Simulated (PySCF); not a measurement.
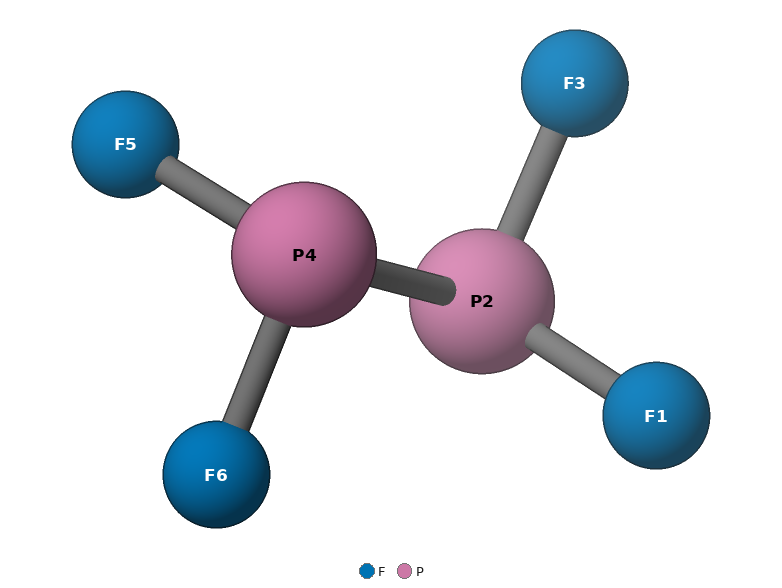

Computed geometry: PBE0-D3(BJ)/def2-SVP optimisation. No frequency run is at hand to confirm it as a minimum. Method: B3LYP/pcJ-1 indirect spin-spin coupling, non-relativistic, gas phase (PySCF 2.14.0). Isotopes: 19F, 31P.

Give the spin–spin coupling constants of these pairs, with the number of bonds between them: F1/P2, P2/F3, P2/P4, P4/F5, P4/F6, F1/P4, F1/F3, P2/F6, P2/F5, F3/P4, F5/F6, F1/F6, F3/F6, F3/F5.

```
  pair  bonds apart   J (Hz)
F1, P2            1  −1274.8
P2, F3            1  −1277.7
P2, P4            1   −280.1
P4, F5            1  −1282.8
P4, F6            1  −1277.1
F1, P4            2     66.2
F1, F3            2    390.0
P2, F6            2     64.2
P2, F5            2     62.6
F3, P4            2     65.8
F5, F6            2    386.4
F1, F6            3    −30.0
F3, F6            3     65.2
F3, F5            3    −29.7
```

Density functionals are unreliable for couplings to fluorine, so those rows may be far off.

Timing: the B3LYP/pcJ-1 indirect spin-spin coupling run behind this (6 atoms in its input) needed 23 s of wall time on one thread of Arm Neoverse V2, with a peak memory of 0.77 GiB. The host was shared with other jobs, which can slow a run.
